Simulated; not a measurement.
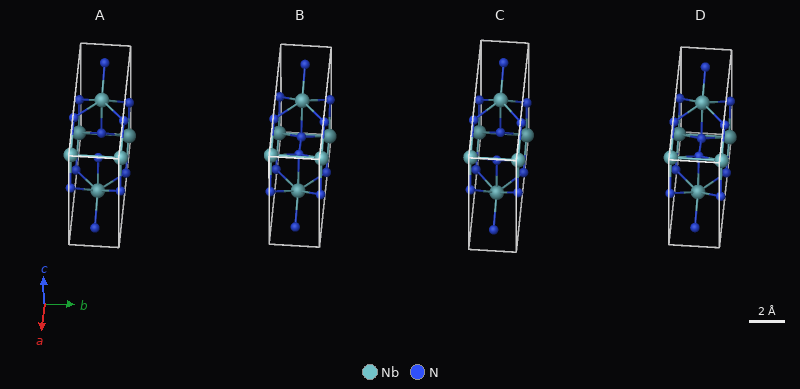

4 geometries from one relaxation of a crystal of NbN₂ (a generated structure, set up in C2/m) (coarse preliminary run), in shuffled order. The picture is a ball-and-stick view of the conventional cell (2 times the calculation's cell), seen from a free direction. Lengths and directions refer to the drawn axes.

All numbers below come from DFT PBEsol, scalar-relativistic, plane waves, PAW. Set-up: plane-wave cutoff 420 eV; k-point mesh 8 × 8 × 4; occupations gaussian; smearing width 0.1 eV; no spin polarisation; cell and atoms relaxed; force threshold 0.05 eV/Å; at most 80 steps.

Order the frames from highest to lowest energy.

C, A, D, B. They are steps 0, 1, 3, 10, at +503 meV per atom, +229 meV per atom, +38.9 meV per atom relative to the last. After 8 accepted moves (10 points after the start) the energy has fallen by 503 meV per atom. Largest force component: 4.1 eV/Å at the start, 0.035 eV/Å at the end. The pressure goes from 6.92 to −0.08 GPa. At 2 points the geometry stayed and the basis and grid were re-selected for the new cell (energy shift of 0.9 meV per atom at most each time). The largest moves relative to the cell, 0.29 Å, are those of N atoms. Largest moves by element: N 0.29 Å, Nb 0.14 Å. The drawn cell changes as follows: a 7.578 → 7.265 Å (−4.1 %), b 2.747 → 2.903 Å (+5.7 %), c 6.309 → 6.080 Å (−3.6 %), β 119.4° → 118.6°; the volume changes by −1.6 %. Near-neighbour distances that change, for instance: N–N 1.973 → 1.337 Å, Nb–Nb 2.455 → 2.650 Å, Nb–Nb 2.747 → 2.903 Å, N–Nb 2.210 → 2.125 Å. New bonds form: N–N (1.97 → 1.34 Å). Bond angles that change, for instance: Nb–N–Nb 115.0° → 102.3°, Nb–N–Nb 113.6° → 122.6°, Nb–N–Nb 132.8° → 127.9°. The space group stays C2/m (No. 12). Cost: 34 s on 2 threads of Intel(R) Xeon(R) Platinum 8488C (Sapphire Rapids), on a shared host, peak memory 0.49 GiB.
